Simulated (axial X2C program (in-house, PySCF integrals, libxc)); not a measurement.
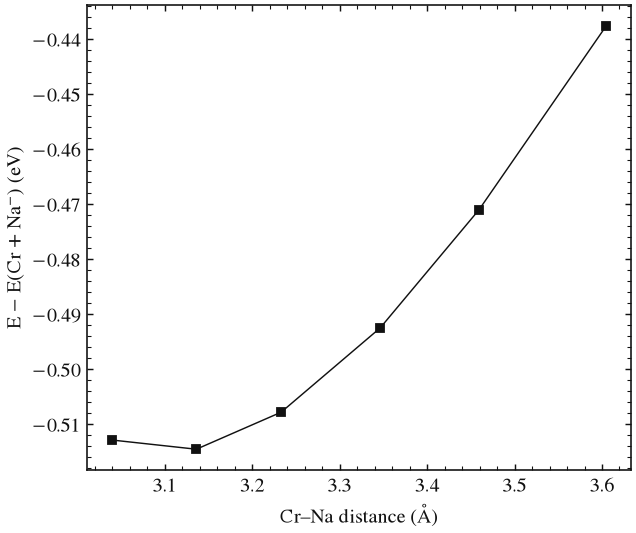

Fig. 1: Energy at 6 bond lengths, for one set of occupations held fixed; the line joins the points. The lowest point is at 3.14 Å; the points are too few or too rough near it for spectroscopic constants. The lowest point lies 0.51 eV below Cr + Na⁻.

## CrNa⁻: relativistic diatomic calculation

- system: CrNa⁻, single determinant with Ω = 2 (not the lowest found).
- method: PBE0, two-component X2C with atomic mean-field Coulomb and Gaunt terms, Cr dyall-acv3z, Na dyall-av3z (cores contracted) (axial X2C program (in-house, PySCF integrals, libxc))

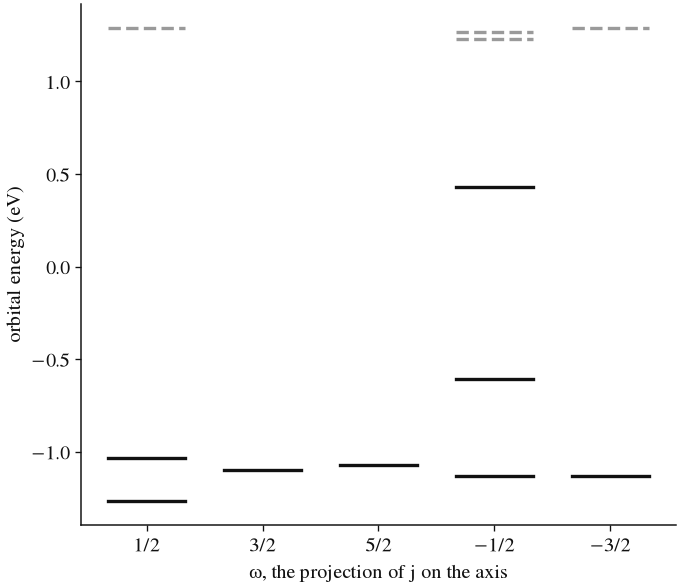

Fig. 2: Orbital energies near the frontier at 3.23 Å, filled (solid) and empty (dashed). The highest filled spinor (−1/2; 47 % Na p, 22 % Cr s) lies at 0.43 eV, the lowest empty one (−1/2; 58 % Na p, 32 % Na s) at 1.23 eV. A filled level above zero is held only by the finite basis .

These pictures come from the run below.

### Input file
```
{"zs": [24, 11], "q": -1, "bas": ["dyall-acv3z", "dyall-av3z"], "levels": ["PBE0", "HF", "PW91"], "cc": true, "r0": 2.77, "thr": -1.0, "nmax": 90, "npts": 10, "nst": 2, "ntry": 6}
```

The line is the task of a batch: nuclear charges, charge, bases, the levels to run, a first guess of the distance and further settings. This report covers PBE0 with spin-orbit coupling. The log is that of the reference distance 3.233 Å, started from orbitals converged before.

Launched within a batch (the task file carries these settings):
```bash
python <driver script> task.json out
```

### Log
```
two-component X2C + atomic mean field  PBE0
basis functions 200  fitting functions 1057  grid points 5090
iter        total energy     max residual
   1      -1212.762932890     2.20e-05
   2      -1212.762932897     1.38e-05
converged
one-electron -1766.29752060  Coulomb 574.04592425  exact exchange -15.53277868  xc functional -47.91389887  nuclear repulsion 43.21150129  atomic mean-field constant -0.27616029
```

### The points of the curve

| R (Å) | E (hartree) | dipole (D; origin at the first atom, positive when the second is positive) | highest filled (eV) | lowest empty (eV) |
| --- | --- | --- | --- | --- |
| 3.039 | −1212.763118 | −8.56 | 0.45 | 1.22 |
| 3.136 | −1212.763180 | −8.48 | 0.44 | 1.22 |
| 3.233 | −1212.762933 | −8.38 | 0.43 | 1.23 |
| 3.346 | −1212.762370 | −8.33 | 0.41 | 1.23 |
| 3.459 | −1212.761581 | −8.25 | 0.40 | 1.24 |
| 3.605 | −1212.760353 | −8.15 | 0.38 | 1.24 |

### Key numbers

- outcome: converged; a filled level lies above zero
- hardware: 1 thread of INTEL XEON PLATINUM @ 2.10GHz (Emerald Rapids), 24 GiB of memory available, shared host
- wall time: 7.4 s
- peak memory: 0.58 GiB

### Remarks

The highest filled level (PBE0, up to 0.45 eV) lies above zero. That is common for anions, where the functional's self-interaction leaves the outer electrons unbound; only the finite basis holds them, so such levels depend on it. Caveats: 6 of the 10 points asked for were kept.
